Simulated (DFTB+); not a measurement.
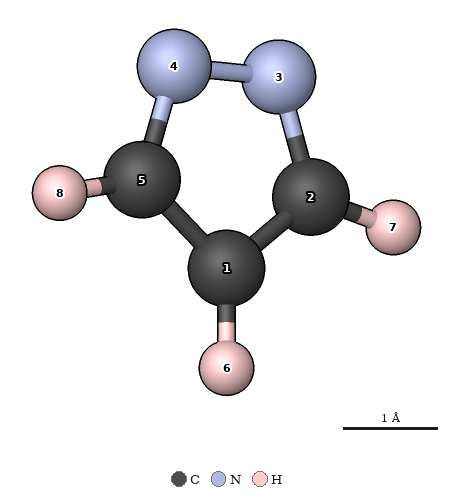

Figure 1. The structure as given in the input (ball-and-stick view, seen at a tilt; atoms are numbered from 1 in the order of the input). Bond lengths as drawn: C–C 1.39 Å, C–H 1.08 to 1.09 Å, C–N 1.33 Å and N–N 1.34 Å.

**Geometry relaxation of C$_{3}$H$_{3}$N$_{2}$ (charge −1)**

- system: C$_{3}$H$_{3}$N$_{2}$, charge −1, SMILES c1cn[n-]c1
- method: GFN2-xTB, R-SCC, dispersion built in (DFTB+ 25.1)

The geometry comes from this level: GFN2-xTB.

Input (dftb_in.hsd):
```
Geometry = GenFormat {
  <<< "mol.gen"
}

Driver = ConjugateGradient {
  MovedAtoms = 1:-1
  MaxForceComponent = 0.001
  MaxSteps = 100
  AppendGeometries = Yes
}

Hamiltonian = xTB {
  Method = "GFN2-xTB"
  Charge = -1
}

Analysis = {
  PrintForces = Yes
}

Options = {
  WriteResultsTag = Yes
}

ParserOptions = {
  ParserVersion = 14
}
```

File mol.gen:
```
8 C
C N H
   1  1     -0.448060      0.373480      0.510530
   2  1      0.917670      0.113110      0.576970
   3  2      1.320970     -0.558690     -0.502800
   4  2      0.255830     -0.755820     -1.293510
   5  1     -0.806880     -0.205430     -0.703060
   6  3     -1.073940      0.895440      1.223730
   7  3      1.619790      0.383840      1.358660
   8  3     -1.785380     -0.245920     -1.170520
```

Run on 1 thread of Intel Xeon (Emerald Rapids), 128 GiB of memory available, shared host.

Launch command:
```bash
dftb+ > dftb.out
```

What the program printed:
```
|  DFTB+ development version (commit: a23bfb2)

Reading input file 'dftb_in.hsd'
Parser version: 14

--------------------------------------------------------------------------------
WARNING!
-> This driver is deprecated and will be removed in future versions.
Please use the GeometryOptimisation driver instead.
Path: dftbplusinput/Driver/ConjugateGradient
Line: 5-10 (File: dftb_in.hsd)

Processed input in HSD format written to 'dftb_pin.hsd'

Starting initialization...
--------------------------------------------------------------------------------
WARNING!
-> Dipole printed for a charged system : origin dependent quantity
OpenMP threads:              1
Chosen random seed:          1626977715
Current stacksize:           unlimited
Mode:                        Conjugate gradient relaxation
Self consistent charges:     Yes
SCC-tolerance:                 0.100000E-04
Max. scc iterations:                    100
Shell resolved Hubbard:      Yes
Spin polarisation:           No
Nr. of up electrons:            13.000000
Nr. of down electrons:          13.000000
Periodic boundaries:         No
Electronic solver:           Relatively robust
Mixer:                       Broyden mixer
Mixing parameter:                  0.200000
Nr. of chrg. vec. in memory:            100
Max. SCC-cycles:                        100
Nr. of moved atoms:                       8
Max. nr. of geometry steps:             100
Force tolerance:               0.100000E-02
tblite library version:      0.3.0
-> parametrization:          GFN2-xTB
-> repulsion:                Yes
-> dispersion:               Yes
-> halogen bonding:          No
-> electrostatics:           Yes
   -> isotropic:             Yes
   -> anisotropic:           Yes
   -> third-order:           Yes
Electronic temperature:              0.950045E-03 H      0.258520E-01 eV
Initial charges:             Set automatically (system chrg:  -0.100E+01)
Included shells:             C:  s, p
                             N:  s, p
                             H:  s
Extra options:
                             Mulliken analysis
Force type                   original

--------------------------------------------------------------------------------

***  Geometry step: 0

 iSCC Total electronic   Diff electronic      SCC error
    1   -0.14030331E+02    0.00000000E+00    0.54717008E+00
    2   -0.14146579E+02   -0.14030331E+02    0.26079108E+00
    3   -0.14151531E+02   -0.11624853E+00    0.16956691E+00
    4   -0.14138252E+02   -0.49516905E-02    0.15923311E-01
    5   -0.14136999E+02    0.13278868E-01    0.82869423E-02
    6   -0.14137172E+02    0.12534103E-02    0.52033079E-02
    7   -0.14137269E+02   -0.17312596E-03    0.61398019E-03
    8   -0.14137260E+02   -0.96905761E-04    0.19408121E-03
    9   -0.14137256E+02    0.88891630E-05    0.15138159E-03
   10   -0.14137255E+02    0.37545494E-05    0.19334383E-04
   11   -0.14137255E+02    0.11134865E-05    0.73426618E-05

Total Energy:                      -13.9584196748 H         -379.8279 eV
Extrapolated to 0K:                -13.9584196748 H         -379.8279 eV
Total Mermin free energy:          -13.9584196748 H         -379.8279 eV
Force related energy:              -13.9584196748 H         -379.8279 eV

Maximal force component:             0.292340E-03
Averaged force norm:                 0.191769E-03

Geometry converged

--------------------------------------------------------------------------------
--------------------------------------------------------------------------------
SCC                                    +       0.01 ( 73.3%)       0.01 ( 76.9%)
--------------------------------------------------------------------------------
Missing                                +       0.00 ( 26.7%)       0.00 ( 23.1%)
Total                                  =       0.01 (100.0%)       0.01 (100.0%)
--------------------------------------------------------------------------------
```

File detailed.out:
```
Fermi distribution function

Geometry optimization step: 0

********************************************************************************
 iSCC Total electronic   Diff electronic      SCC error
   11   -0.14137255E+02    0.11134865E-05    0.73426618E-05
********************************************************************************

Coordinates of moved atoms (au):
    1     -0.84671063      0.70577486      0.96476181
    2      1.73414485      0.21374691      1.09031520
    3      2.49627134     -1.05577101     -0.95015423
    4      0.48344860     -1.42829270     -2.44437946
    5     -1.52478211     -0.38820641     -1.32859075
    6     -2.02945233      1.69213624      2.31251438
    7      3.06095926      0.72535242      2.56749511
    8     -3.37387899     -0.46472142     -2.21196206

 Total charge:    -1.00000000

 Atomic gross charges (e)
 Atom           Charge
    1      -0.11494590
    2       0.00667617
    3      -0.31282599
    4      -0.31303407
    5       0.00662691
    6      -0.09240287
    7      -0.09004881
    8      -0.09004544

Nr. of electrons (up):     26.00000000
Atom populations (up)
 Atom       Population
    1       4.11494590
    2       3.99332383
    3       5.31282599
    4       5.31303407
    5       3.99337309
    6       1.09240287
    7       1.09004881
    8       1.09004544

l-shell populations (up)
 Atom Sh.   l       Population
    1   1   0       1.06311380
    1   2   1       3.05183210
    2   1   0       1.06513974
    2   2   1       2.92818409
    3   1   0       1.52844017
    3   2   1       3.78438582
    4   1   0       1.52865941
    4   2   1       3.78437465
    5   1   0       1.06521689
    5   2   1       2.92815620
    6   1   0       1.09240287
    7   1   0       1.09004881
    8   1   0       1.09004544

Orbital populations (up)
 Atom Sh.   l   m       Population  Label
    1   1   0   0       1.06311380  s
    1   2   1  -1       1.10329962  p_y
    1   2   1   0       0.98343982  p_z
    1   2   1   1       0.96509266  p_x
    2   1   0   0       1.06513974  s
    2   2   1  -1       1.06238838  p_y
    2   2   1   0       0.93096579  p_z
    2   2   1   1       0.93482991  p_x
    3   1   0   0       1.52844017  s
    3   2   1  -1       1.27981524  p_y
    3   2   1   0       1.10731486  p_z
    3   2   1   1       1.39725571  p_x
    4   1   0   0       1.52865941  s
    4   2   1  -1       1.33753781  p_y
    4   2   1   0       1.42352177  p_z
    4   2   1   1       1.02331507  p_x
    5   1   0   0       1.06521689  s
    5   2   1  -1       1.07106961  p_y
    5   2   1   0       0.97897121  p_z
    5   2   1   1       0.87811538  p_x
    6   1   0   0       1.09240287  s
    7   1   0   0       1.09004881  s
    8   1   0   0       1.09004544  s

Fermi level:                        -0.0404004506 H           -1.0994 eV
Band energy:                        -6.8951589461 H         -187.6268 eV
TS:                                  0.0000000000 H            0.0000 eV
Band free energy (E-TS):            -6.8951589461 H         -187.6268 eV
Extrapolated E(0K):                 -6.8951589461 H         -187.6268 eV
Input / Output electrons (q):     26.0000000000     26.0000000000

Energy H0:                         -14.2990526070 H         -389.0970 eV
Energy SCC:                          0.1617977409 H            4.4027 eV
Total Electronic energy:           -14.1372548661 H         -384.6943 eV
Repulsive energy:                    0.1844151017 H            5.0182 eV
Total energy:                      -13.9584196748 H         -379.8279 eV
Extrapolated to 0:                 -13.9584196748 H         -379.8279 eV
Total Mermin free energy:          -13.9584196748 H         -379.8279 eV
Force related energy:              -13.9584196748 H         -379.8279 eV

Non-constrained calculation

SCC converged

Full geometry written in geo_end.{xyz|gen}

Total Forces
    1     -0.000001464211      0.000056884839      0.000075900056
    2     -0.000026861165      0.000125779225      0.000191775127
    3      0.000037338915     -0.000176676965     -0.000210548285
    4      0.000054700236      0.000065351376      0.000035654873
    5     -0.000052486946     -0.000169570087     -0.000292339874
    6     -0.000057974524      0.000049456214      0.000075021813
    7      0.000086271260      0.000019389365      0.000063940714
    8     -0.000039523565      0.000029386033      0.000060595576

Maximal derivative component:        0.292340E-03 au
Max force for moved atoms::          0.292340E-03 au

Warning: dipole moment is not defined absolutely!
Dipole moment:   -1.09261591    0.91121267    1.24531469 au
Dipole moment:   -2.77715285    2.31607177    3.16527448 Debye

Geometry converged
```

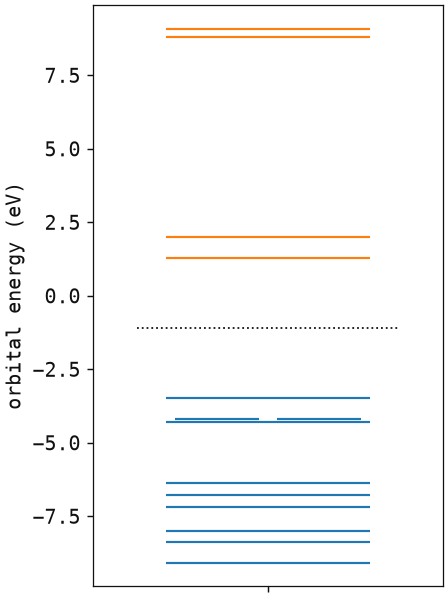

Figure 2. Orbital energies near the frontier; the dotted line parts filled from empty levels, and levels within 0.02 eV of each other stand side by side. Highest filled −3.49 eV, lowest empty 1.29 eV, 4.78 eV apart.

Results in brief:

- outcome: converged
- total energy: −13.958420 hartree
- basis functions: 23
- largest force: 0.018 eV/Å
- HOMO: −3.49 eV
- LUMO: 1.29 eV
- peak memory: 0.071 GiB

Notes:

Settings chosen away from the usual ones: optimiser.

The DFTB+ run behind this (8 atoms in its input) took 0.06 s (wall time) on one thread of Intel Xeon Platinum 8559C (Emerald Rapids). The machine was shared with other jobs, which can slow a run.
